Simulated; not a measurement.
Molecular dynamics of SiHClF₂ (part 3 of 3)

The same run, continued: SiHClF₂; RKS PBE/def2-SVP. It belongs to a series of runs on one base structure; here: dynamics from the start.

Geometry of the input (Å):
```
Si 0.0062  0.0302  -0.0202
F  -0.0209  0.0144  1.5990
H  1.4094  -0.0003  -0.4975
Cl -0.9951  1.6884  -0.6817
F  -0.7750  -1.2920  -0.5346
```

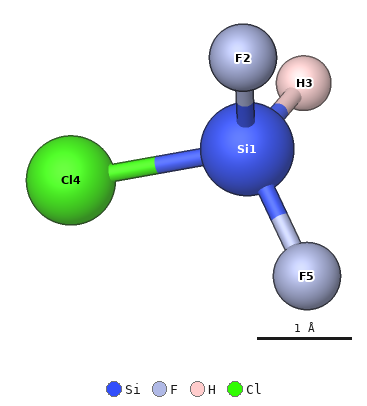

Figure 1. The geometry at step 15 of the log (ball-and-stick view, seen at a tilt; atoms are numbered from 1 in the order of the input).

### What the program printed, continued
```
md step   236: t =   118.00 fs  T =   450.7 K  F+E_penalty+E_count = -25829.57488982 eV  E_kin = 0.174775 eV  conserved = -25829.48922888 eV  (28 SCF iters)
md step   237: t =   118.50 fs  T =   439.1 K  F+E_penalty+E_count = -25829.56928552 eV  E_kin = 0.170256 eV  conserved = -25829.48922717 eV  (25 SCF iters)
md step   238: t =   119.00 fs  T =   425.4 K  F+E_penalty+E_count = -25829.56293484 eV  E_kin = 0.164963 eV  conserved = -25829.48922253 eV  (28 SCF iters)
md step   239: t =   119.50 fs  T =   410.0 K  F+E_penalty+E_count = -25829.55591752 eV  E_kin = 0.158973 eV  conserved = -25829.48921371 eV  (28 SCF iters)
md step   240: t =   120.00 fs  T =   393.1 K  F+E_penalty+E_count = -25829.54837974 eV  E_kin = 0.152428 eV  conserved = -25829.48920020 eV  (27 SCF iters)
md step   241: t =   120.50 fs  T =   375.3 K  F+E_penalty+E_count = -25829.54054242 eV  E_kin = 0.145546 eV  conserved = -25829.48918228 eV  (27 SCF iters)
md step   242: t =   121.00 fs  T =   357.5 K  F+E_penalty+E_count = -25829.53269648 eV  E_kin = 0.138617 eV  conserved = -25829.48916107 eV  (27 SCF iters)
md step   243: t =   121.50 fs  T =   340.4 K  F+E_penalty+E_count = -25829.52518554 eV  E_kin = 0.131982 eV  conserved = -25829.48913827 eV  (27 SCF iters)
md step   244: t =   122.00 fs  T =   325.0 K  F+E_penalty+E_count = -25829.51837874 eV  E_kin = 0.126012 eV  conserved = -25829.48911594 eV  (27 SCF iters)
md step   245: t =   122.50 fs  T =   312.2 K  F+E_penalty+E_count = -25829.51263765 eV  E_kin = 0.121072 eV  conserved = -25829.48909622 eV  (27 SCF iters)
md step   246: t =   123.00 fs  T =   303.0 K  F+E_penalty+E_count = -25829.50828251 eV  E_kin = 0.117488 eV  conserved = -25829.48908171 eV  (27 SCF iters)
md step   247: t =   123.50 fs  T =   297.9 K  F+E_penalty+E_count = -25829.50555792 eV  E_kin = 0.115512 eV  conserved = -25829.48907263 eV  (28 SCF iters)
md step   248: t =   124.00 fs  T =   297.3 K  F+E_penalty+E_count = -25829.50461158 eV  E_kin = 0.115301 eV  conserved = -25829.48907061 eV  (28 SCF iters)
md step   249: t =   124.50 fs  T =   301.5 K  F+E_penalty+E_count = -25829.50547541 eV  E_kin = 0.116899 eV  conserved = -25829.48907595 eV  (28 SCF iters)
these checks for a lower state are left out or cut short: starts, cluster_reference, orbital_swaps, neighbouring_geometries, increment
745 factors; their error is unknown
mean field -25829.50806020 eV, -949.2169133431 hartree, gradient 9.7e-6 eV, S^2 0.000000; 0 other end points of the search recorded, 0 dependent functions left out
the calculation of the forces begins
reference -25829.50808561 eV, -949.2169142767 hartree; 25, 25 occupied and 44, 44 virtual orbitals, 745 factors
745 factors; their error is unknown
mean field evaluation 1984: about -25820.0889 eV, gradient 8.0e1 eV
mean field -25829.50806020 eV, -949.2169133431 hartree, gradient 9.4e-6 eV, S^2 0.000000; 1 other end points of the search recorded, 0 dependent functions left out
the calculation of the forces begins
reference -25829.50808561 eV, -949.2169142767 hartree; 25, 25 occupied and 44, 44 virtual orbitals, 745 factors
md step   250: t =   125.00 fs  T =   310.0 K  F+E_penalty+E_count = -25829.50806020 eV  E_kin = 0.120229 eV  conserved = -25829.48908754 eV  (25 SCF iters)
```

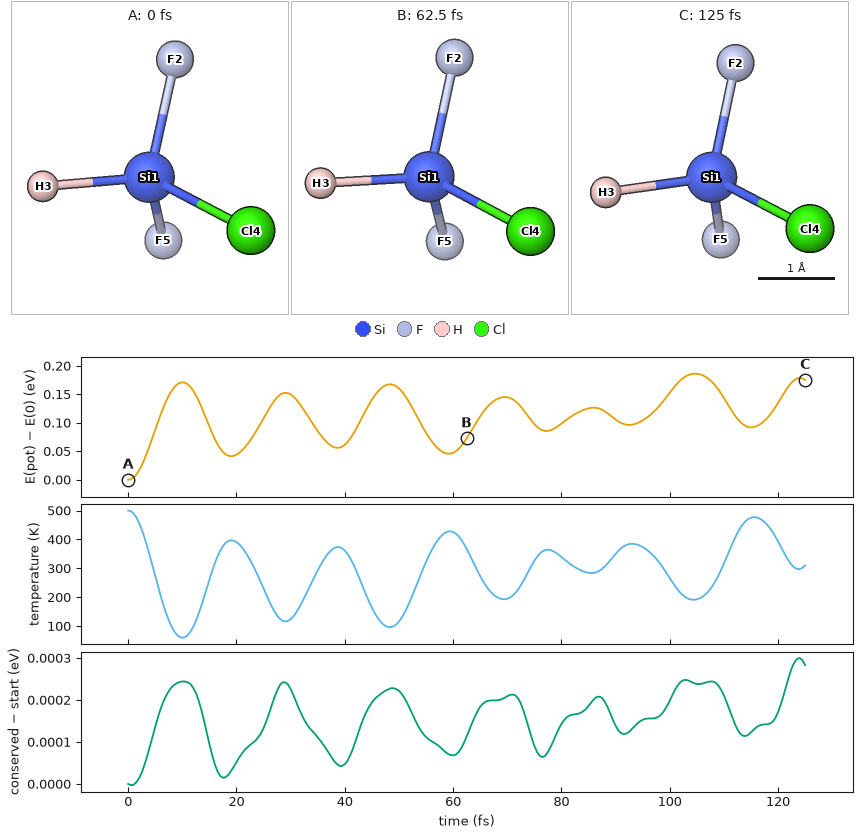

Figure 2. Frames of the molecular dynamics (ball-and-stick, seen at a tilt) above the curves, on which the letters mark them. The trajectory kept here has 251 frames over 125 fs. The temperature starts at 500 K, ranges from 60 to 500 K and averages 315 K over the second half. The potential energy ends 0.175 eV above its first value. The conserved quantity stays within 0.0003 eV. After an unweighted best fit of the last frame on the first, the root-mean-square displacement is 0.05 Å.

```
Total energy: -25829.50808561 eV, -949.2169142767 hartree
Atom 0 at    -0.035497     0.003192    -0.008244 Å, force     1.802527     1.873896    -2.238705 eV/Å
Atom 1 at    -0.026229     0.050164     1.545349 Å, force    -0.035970    -0.146115     2.635433 eV/Å
Atom 2 at     1.360801     0.026459    -0.571721 Å, force    -0.273455    -0.092388     0.281735 eV/Å
Atom 3 at    -0.978417     1.690128    -0.661596 Å, force    -0.317063     0.145639    -0.116132 eV/Å
Atom 4 at    -0.736535    -1.292519    -0.532183 Å, force    -1.176039    -1.781031    -0.562330 eV/Å
Dipole moment:     0.149563    -0.022191    -0.041007 e Å
```

### Trajectory as extended XYZ (Å, eV, eV/Å), 18 of the 251 frames kept, from step=0 to step=250
```
5
Properties=species:S:1:pos:R:3:forces:R:3 step=0 time_fs=0.0 energy=-25829.68326 temperature=500.0
Si    0.0062    0.0302   -0.0202   -0.0027  -0.0075   0.0055
F    -0.0209    0.0144    1.5990   -0.0040  -0.0042   0.0002
H     1.4094   -0.0003   -0.4975    0.0060   0.0079  -0.0071
Cl   -0.9951    1.6884   -0.6817    0.0028   0.0048  -0.0039
F    -0.7750   -1.2920   -0.5346   -0.0021  -0.0011   0.0052
5
Properties=species:S:1:pos:R:3:forces:R:3 step=15 time_fs=7.5 energy=-25829.53563 temperature=120.1
Si   -0.0167    0.0194   -0.0088    1.1198   2.0541  -0.6646
F    -0.0119    0.0001    1.5795   -0.0541  -0.1411   1.1499
H     1.3653    0.2783   -0.5108   -0.0290  -0.6382   0.0771
Cl   -0.9866    1.6839   -0.6876   -0.4392   0.1680  -0.0006
F    -0.7636   -1.2682   -0.5203   -0.5975  -1.4427  -0.5617
5
Properties=species:S:1:pos:R:3:forces:R:3 step=29 time_fs=14.5 energy=-25829.57818 temperature=230.4
Si   -0.0220    0.0394   -0.0080    0.5837   0.7958  -0.4136
F    -0.0048   -0.0163    1.5873   -0.0925  -0.0436   0.8503
H     1.3432    0.2697   -0.5021    0.3512  -0.5123  -0.0654
Cl   -0.9844    1.6821   -0.6932   -0.6130   0.4440  -0.0668
F    -0.7658   -1.2776   -0.5192   -0.2294  -0.6839  -0.3045
5
Properties=species:S:1:pos:R:3:forces:R:3 step=44 time_fs=22.0 energy=-25829.62100 temperature=345.7
Si   -0.0147    0.0728   -0.0145    0.6208  -1.9031   0.2077
F     0.0002   -0.0346    1.6162   -0.1352   0.2872  -0.4449
H     1.4121    0.0174   -0.4992   -0.4024   0.1246   0.1151
Cl   -0.9906    1.6868   -0.7002   -0.4115   0.5960  -0.1108
F    -0.7738   -1.3040   -0.5255    0.3283   0.8954   0.2329
5
Properties=species:S:1:pos:R:3:forces:R:3 step=59 time_fs=29.5 energy=-25829.53115 temperature=118.0
Si    0.0014    0.0738   -0.0168   -0.5781  -2.2857   0.8135
F     0.0015   -0.0451    1.6346   -0.1248   0.4745  -1.0389
H     1.3742   -0.1869   -0.4679    0.3841   0.5228  -0.1683
Cl   -1.0027    1.6998   -0.7087    0.0709   0.1363   0.0807
F    -0.7742   -1.3084   -0.5265    0.2480   1.1521   0.3129
5
Properties=species:S:1:pos:R:3:forces:R:3 step=74 time_fs=37.0 energy=-25829.62015 temperature=353.2
Si    0.0113    0.0347   -0.0060    0.1252   0.0585   0.0711
F    -0.0007   -0.0431    1.6261   -0.0663   0.2929  -0.4767
H     1.4281   -0.1272   -0.4865   -0.3130   0.3741   0.0995
Cl   -1.0140    1.7146   -0.7159    0.5098  -0.6393   0.3932
F    -0.7684   -1.2834   -0.5196   -0.2556  -0.0862  -0.0871
5
Properties=species:S:1:pos:R:3:forces:R:3 step=88 time_fs=44.0 energy=-25829.55924 temperature=205.7
Si    0.0204   -0.0019    0.0062   -0.1374   2.5980  -0.5549
F    -0.0045   -0.0336    1.6065   -0.0188   0.0193   0.6022
H     1.4047    0.0961   -0.4827    0.2160  -0.2138  -0.0508
Cl   -1.0181    1.7204   -0.7174    0.5913  -1.0388   0.5458
F    -0.7692   -1.2614   -0.5153   -0.6510  -1.3648  -0.5423
5
Properties=species:S:1:pos:R:3:forces:R:3 step=103 time_fs=51.5 energy=-25829.54114 temperature=163.9
Si    0.0288    0.0026    0.0081   -0.3841   2.1125  -1.2251
F    -0.0092   -0.0225    1.6005    0.0130  -0.0957   0.8849
H     1.4211    0.2315   -0.4806   -0.1092  -0.5408   0.0709
Cl   -1.0141    1.7118   -0.7113    0.4344  -0.9029   0.4745
F    -0.7852   -1.2703   -0.5237    0.0458  -0.5732  -0.2052
5
Properties=species:S:1:pos:R:3:forces:R:3 step=118 time_fs=59.0 energy=-25829.63753 temperature=427.1
Si    0.0281    0.0446   -0.0102   -1.0376  -0.6427  -0.1080
F    -0.0137   -0.0132    1.6159    0.0188   0.0553  -0.2969
H     1.4322    0.1119   -0.4632    0.0823  -0.1960  -0.0754
Cl   -1.0034    1.6898   -0.6980    0.1193  -0.1610   0.1415
F    -0.8002   -1.2944   -0.5378    0.8173   0.9445   0.3388
5
Properties=species:S:1:pos:R:3:forces:R:3 step=132 time_fs=66.0 energy=-25829.55895 temperature=241.6
Si    0.0125    0.0753   -0.0304    0.0702  -2.7199   1.0163
F    -0.0176   -0.0028    1.6246   -0.0093   0.2461  -1.0908
H     1.4392   -0.0943   -0.4673   -0.3066   0.3262   0.0053
Cl   -0.9917    1.6668   -0.6833   -0.3956   0.9128  -0.3221
F    -0.7956   -1.2961   -0.5437    0.6413   1.2347   0.3913
5
Properties=species:S:1:pos:R:3:forces:R:3 step=147 time_fs=73.5 energy=-25829.56717 temperature=275.1
Si   -0.0052    0.0624   -0.0342    0.5940  -1.7955   1.2673
F    -0.0221    0.0148    1.6066   -0.0213   0.1789  -0.6058
H     1.3708   -0.1713   -0.4893    0.3778   0.4243  -0.1251
Cl   -0.9844    1.6544   -0.6718   -0.6119   1.3089  -0.4951
F    -0.7747   -1.2675   -0.5404   -0.3386  -0.1166  -0.0413
5
Properties=species:S:1:pos:R:3:forces:R:3 step=162 time_fs=81.0 energy=-25829.57745 temperature=323.8
Si   -0.0090    0.0180   -0.0170    1.7929   1.4782  -0.4032
F    -0.0272    0.0376    1.5735    0.0254  -0.1036   1.0813
H     1.3988   -0.0351   -0.5426   -0.2786   0.0610   0.2257
Cl   -0.9858    1.6605   -0.6670   -0.3168   0.5958  -0.2317
F    -0.7630   -1.2433   -0.5390   -1.2229  -2.0314  -0.6721
5
Properties=species:S:1:pos:R:3:forces:R:3 step=176 time_fs=88.0 energy=-25829.56309 temperature=306.5
Si    0.0132   -0.0046   -0.0057   -0.0867   1.8617  -1.4283
F    -0.0316    0.0573    1.5668    0.0501  -0.2951   1.7145
H     1.3758    0.1303   -0.5208    0.4319  -0.3737  -0.0352
Cl   -0.9917    1.6751   -0.6657   -0.0307  -0.0944  -0.0090
F    -0.7793   -1.2655   -0.5524   -0.3646  -1.0986  -0.2419
5
Properties=species:S:1:pos:R:3:forces:R:3 step=191 time_fs=95.5 energy=-25829.57606 temperature=367.8
Si    0.0391    0.0026   -0.0176   -1.0104   0.2868  -0.5871
F    -0.0349    0.0710    1.6008    0.1063  -0.3781  -0.0935
H     1.4635    0.1269   -0.4804   -0.3398  -0.4142   0.0842
Cl   -0.9986    1.6901   -0.6647    0.2583  -0.4604   0.0415
F    -0.8060   -1.3178   -0.5729    0.9856   0.9659   0.5549
5
Properties=species:S:1:pos:R:3:forces:R:3 step=206 time_fs=103.0 energy=-25829.50140 temperature=199.0
Si    0.0450    0.0163   -0.0398   -1.8449  -1.0004   1.1646
F    -0.0353    0.0747    1.6346    0.1198  -0.2710  -1.6710
H     1.4648   -0.0784   -0.4237    0.0975   0.0412  -0.2014
Cl   -1.0019    1.6991   -0.6631    0.4429  -0.4966  -0.0158
F    -0.8080   -1.3475   -0.5797    1.1848   1.7267   0.7237
5
Properties=species:S:1:pos:R:3:forces:R:3 step=221 time_fs=110.5 energy=-25829.54734 temperature=338.3
Si    0.0200    0.0130   -0.0434   -0.3986  -0.8314   1.2419
F    -0.0326    0.0707    1.6256    0.0308  -0.1500  -1.4799
H     1.4406   -0.2653   -0.4431   -0.2513   0.5157  -0.0508
Cl   -0.9988    1.7008   -0.6617    0.3993  -0.3693  -0.0678
F    -0.7784   -1.3322   -0.5670    0.2198   0.8350   0.3566
5
Properties=species:S:1:pos:R:3:forces:R:3 step=235 time_fs=117.5 energy=-25829.57971 temperature=460.3
Si   -0.0134   -0.0020   -0.0261    0.7055   1.2573   0.1098
F    -0.0290    0.0627    1.5809   -0.0529  -0.1166   0.4160
H     1.3589   -0.2243   -0.5033    0.3738   0.4184  -0.0681
Cl   -0.9903    1.6973   -0.6612    0.1768  -0.2326  -0.0617
F    -0.7442   -1.2974   -0.5458   -1.2032  -1.3265  -0.3960
5
Properties=species:S:1:pos:R:3:forces:R:3 step=250 time_fs=125.0 energy=-25829.50806 temperature=310.0
Si   -0.0355    0.0032   -0.0082    1.8025   1.8739  -2.2387
F    -0.0262    0.0502    1.5453   -0.0360  -0.1461   2.6354
H     1.3608    0.0265   -0.5717   -0.2735  -0.0924   0.2817
Cl   -0.9784    1.6901   -0.6616   -0.3171   0.1456  -0.1161
F    -0.7365   -1.2925   -0.5322   -1.1760  -1.7810  -0.5623
```

### Results in brief

| quantity | value |
| --- | --- |
| outcome | finished |
| mean temperature over the second half | 315 K |
| trajectory | 250 steps, 125 fs |
| ensemble | nvt_nose_hoover |
| temperature in the input | 500.0 K |
| time step | 0.5 fs |
| potential energy (last step) | −25829.5081 eV |
| mean-field energy (last step) | −25829.5081 eV |
| largest force (length of the vector) (last step) | 3.431 eV/Å |
| wall time | 2.5 min |
| peak memory | 0.12 GiB |

So short a trajectory is not equilibrated. The mean temperature stays far from the 500 K of the thermostat over the second half: the run isn't equilibrated.

Hardware: one thread of AMD EPYC 9R45 (Zen 5). The host was shared with other jobs. The program was a development build.
